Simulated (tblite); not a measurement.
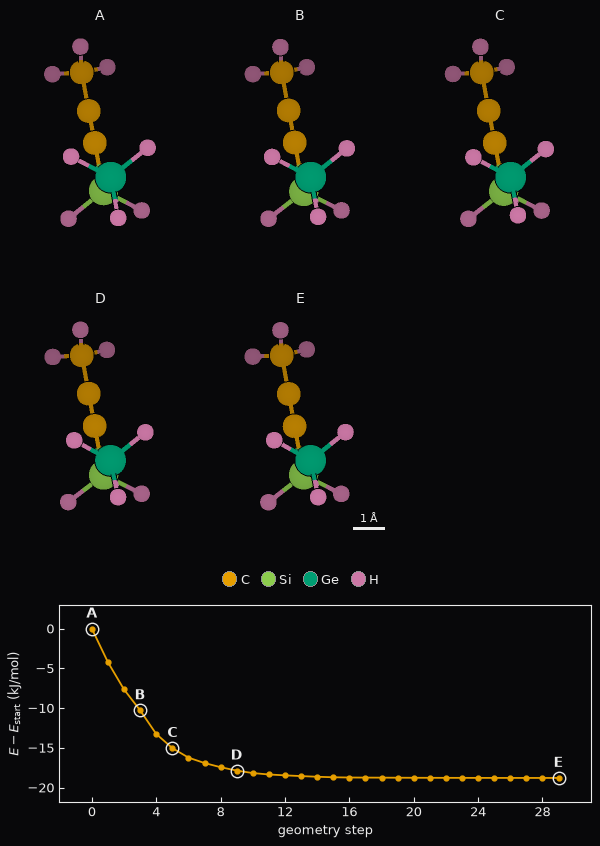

Frames of a relaxation of C3H8GeSi, marked on the history of the run. The picture is a ball-and-stick view, seen from a free direction.

The calculation used GFN2-xTB geometry optimisation, gas phase in tblite 0.8.0. 

Describe the path.

Answer. The largest moves after the best rigid fit, 0.15 Å, are those of H atoms. By element the largest moves are H 0.15 Å, Si 0.07 Å, C 0.06 Å, Ge 0.02 Å. Near-neighbour distances that change, for instance: Ge–H 1.550 → 1.504 Å, Ge–Si 2.302 → 2.339 Å, C–H 1.117 → 1.090 Å, C–Si 1.816 → 1.842 Å. Bond angles that change, for instance: H–Ge–H 109.7° → 102.7°, Si–Ge–H 109.2° → 115.7°, H–Ge–H 109.2° → 102.7°. Over 29 geometry steps the energy falls by 18.8 kJ/mol. Cost: 0.15 s on 1 thread of Arm Neoverse V1, on a shared host. From step 0 to 3: H atoms move most (0.04 Å), energy −10.3 kJ/mol. From step 3 to 5: H atoms move most (0.05 Å), energy −4.75 kJ/mol. From step 5 to 9: H atoms move most (0.05 Å), energy −2.83 kJ/mol. From step 9 to 29: an H atom moves most (0.04 Å), energy −0.93 kJ/mol.
